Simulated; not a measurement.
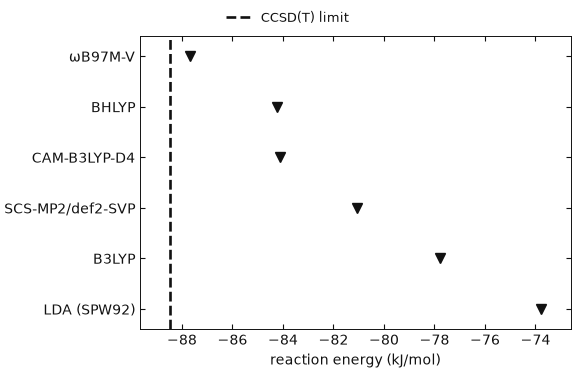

Electronic reaction energy of CH₈BNSi (C[SiH2]BN) + GaH₃S ([SH][GaH2]) → CH₇GaSSi (C[SiH2][S][GaH2]) + BNH₄ (BN) (SMILES in brackets) at several levels (functionals in def2-TZVPP unless a basis is named), isolated molecules at PBE0-D4 triple-zeta geometries, minima by their frequencies, no zero-point or thermal terms. The line is frozen-core CCSD(T) at the basis limit (MP2 extrapolated from triple and quadruple zeta, plus CCSD(T) less MP2 in a smaller set). No dispersion term is added to BHLYP and B3LYP. The distance of SCS-MP2/def2-SVP to the limit includes basis error. The limit lies 4.4 kJ/mol from CCSD(T)/def2-TZVPP, so the line itself is uncertain by a part of that.

**What do zero-point energy and temperature add?**

Zero-point change 2.8 kJ/mol; at 298.15 K and 1 bar the CCSD(T) limit plus thermal terms gives an enthalpy of reaction of −85.2 and a free energy of −81.7 kJ/mol (harmonic PBE0-D4 modes, ideal gas).

**Give the values.**

```tsv
level	kJ/mol	less CCSD(T) limit
ωB97M-V	−87.7	0.8
BHLYP	−84.2	4.3
CAM-B3LYP-D4	−84.1	4.4
SCS-MP2/def2-SVP	−81.0	7.4
B3LYP	−77.8	10.7
LDA (SPW92)	−73.8	14.7
CCSD(T) limit	−88.5	0.0
```

Caveats: no scalar relativity up to krypton; outer-core shells are correlated without core-valence functions, which makes the correlated values less sure; one conformer of each flexible molecule.
